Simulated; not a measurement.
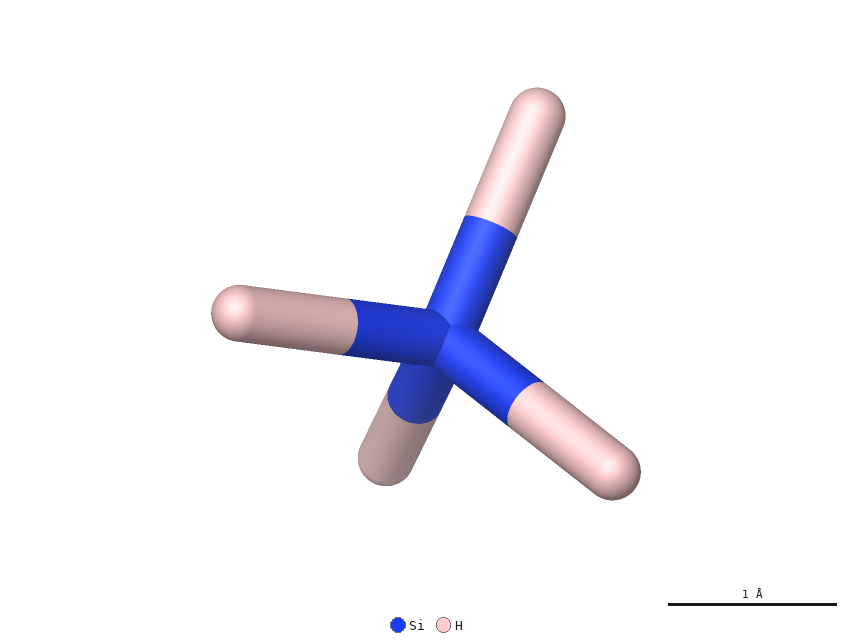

A stick model of a molecule. Every bond is drawn as one stick, whatever its order.

> Count the atoms of each element.

SiH4, 5 atoms: 1 silicon and 4 hydrogen.

> Give the symmetry (Schoenflies symbol).

Td.

> How many sets of symmetry-equivalent atoms are there?

2: 1 Si, 4 H.

> How many bonds of each kind are drawn?

4 Si–H. Sticks follow a distance rule.

The parts below concern this one geometry. Atoms keep their numbers from picture to picture. Computed geometry: PBE0-D4/def2-TZVP optimisation.

Shape

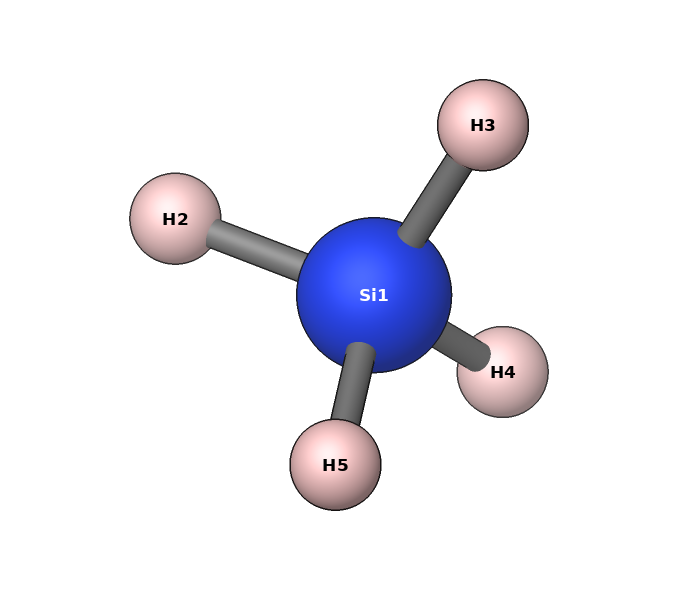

Numbered structure.

Which atoms are bonded, and how long are the bonds?

```
  bond  length (Å)
Si1–H2       1.485
Si1–H3       1.485
Si1–H4       1.485
Si1–H5       1.485
```

Vibrations

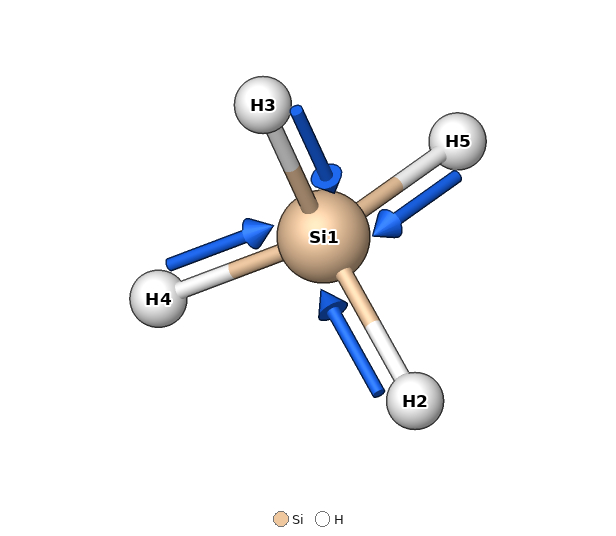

The arrows show one normal mode. Harmonic vibrations computed with RKS PBE0-D4/def2-TZVP at a stationary point of the same level.

> Describe the motion.

Mostly in-phase stretching of 4 Si–H bonds.

> At what wavenumber does it lie?

2235 cm⁻¹; it is mode 6 of 9 counted from the lowest.

Electronic properties

Method: RKS PBE0-D4/def2-TZVPP.

What does the calculation give?

- HOMO energy (Kohn–Sham orbital): −9.86 eV
- LUMO energy (Kohn–Sham orbital): 1.06 eV
- HOMO–LUMO gap: 10.92 eV

Charges

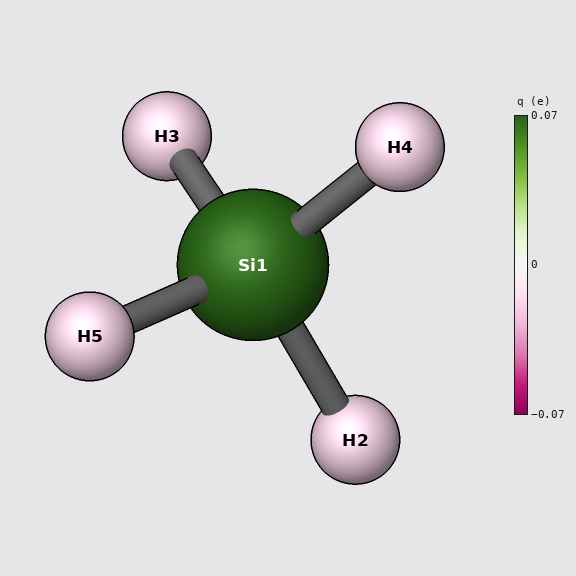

Atoms are coloured by their Mulliken charges. Properties computed with RKS PBE0-D4/def2-TZVP.

Give the Mulliken charges atom by atom.

| atom | value (e) |
| --- | --- |
| Si1 | 0.07 |
| H2 | −0.02 |
| H3 | −0.02 |
| H4 | −0.02 |
| H5 | −0.02 |

Mulliken values depend strongly on the basis set and can even reverse the polarity of a bond.

Wall times with 5 atoms in the input: PBE0-D4/def2-TZVPP, 0.3 s; PBE0-D4/def2-TZVP relaxation, 0.85 s; PBE0-D4/def2-TZVP vibrational analysis, 4.8 s. They ran on 4 threads of AMD EPYC 7R13. Launch command: `dft run in.yaml --threads 4 --pin off --events-out ev --progress --plain --max-ram 66560MiB --backend cpu`. This isn't a like-for-like benchmark. The hosts were shared, and the program was a development build.
